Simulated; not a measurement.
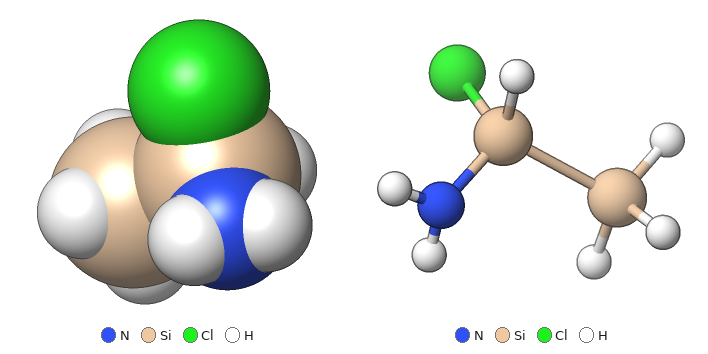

Both panels show the same species.

The geometry was computed by an optimisation with PBE0-D4/def2-TZVP.

Question: Count the atoms of each element.

Answer: ClH₆NSi₂, 10 atoms: 1 chlorine, 6 hydrogen, 1 nitrogen and 2 silicon.

Question: Describe its rings.

Answer: It has no ring.

Question: Give a SMILES string for it.

Answer: N[Si@@H]([SiH3])Cl

Question: Name functional groups in it.

Answer: Among them: Si–H bond, Si–N bond.

Question: How many bonds of each kind are drawn?

Answer: 4 Si–H, 2 N–H, 1 N–Si, 1 Si–Si, 1 Cl–Si.

The parts below concern this one geometry. Atoms keep their numbers from picture to picture.

## Shape

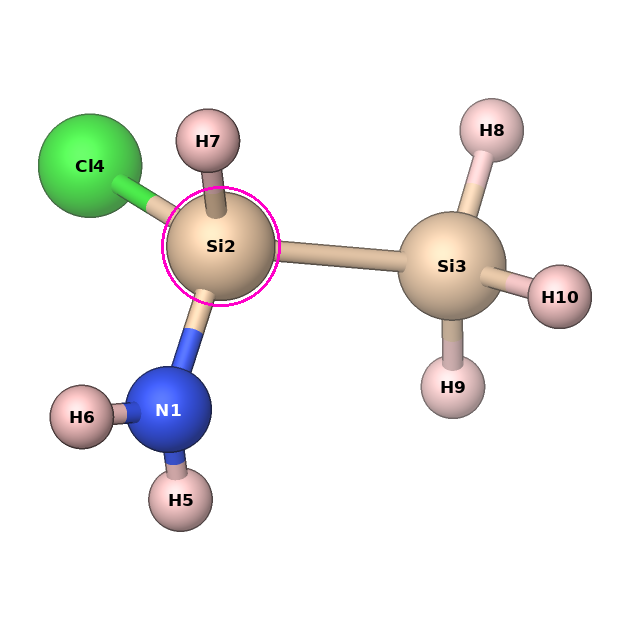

Distant atoms are faded towards the background colour. Circles mark the stereogenic atoms.

Question: Give the R/S and E/Z labels.

Answer: Si2: S (priorities Cl4 > Si3 > N1 > H7).

## Dipole moment

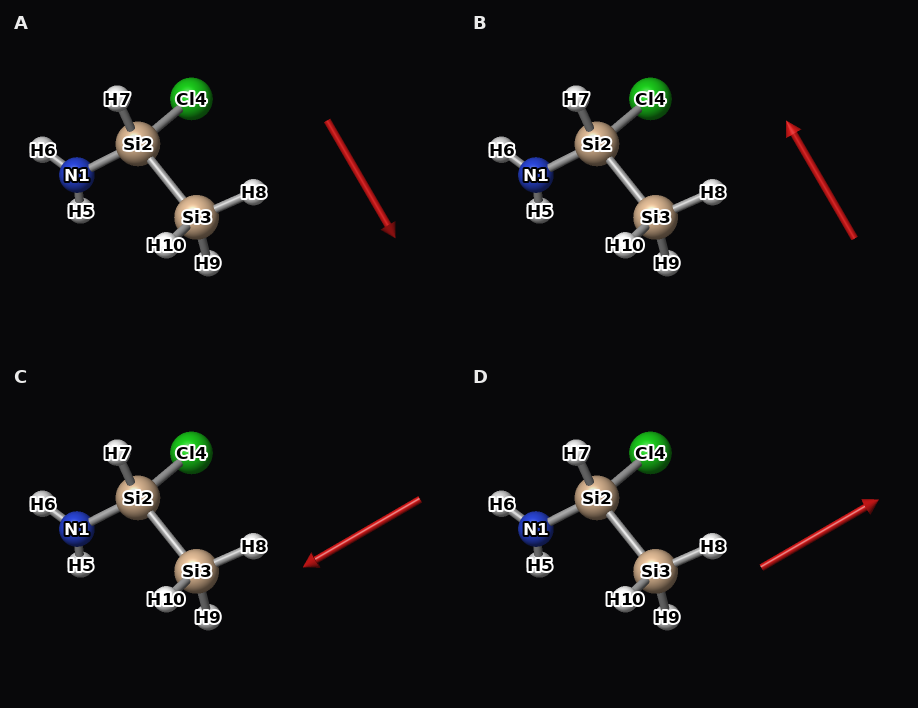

The same molecule four times, each with an arrow. Method: RKS PBE0-D4/def2-TZVP.

Question: Which arrow points along the dipole moment, from the negative to the positive end?

Answer: C. The dipole moment is 1.96 D; it points from the side of H8 to the side of H5, H6 (the outermost atoms at the two ends).

## Vibrations

Harmonic vibrations computed with RKS PBE0-D4/def2-TZVP at a stationary point of the same level.

Question: List the wavenumbers.

Answer: 24 modes: 85, 121, 170, 232, 277, 408, 429, 501, 507, 540, 708, 805, 862, 883, 924, 935, 938, 1585, 2212, 2223, 2234, 2238, 3596, 3690 cm⁻¹.

## Electronic properties

Level of theory: RKS BLYP-D4/def2-TZVPP.

Computed properties:

- HOMO energy (Kohn–Sham orbital): −6.43 eV
- LUMO energy (Kohn–Sham orbital): −0.90 eV
- HOMO–LUMO gap: 5.52 eV
- dispersion correction: −51.0 kJ/mol

Wall-clock times with 10 atoms in the input: BLYP-D4/def2-TZVPP single point, 3.4 s; PBE0-D4/def2-TZVP relaxation, 60 s; PBE0-D4/def2-TZVP vibrational analysis, 3.4 min. They ran on 2 threads (processor not recorded). Each time covers all that its run computed. The program was a development build.
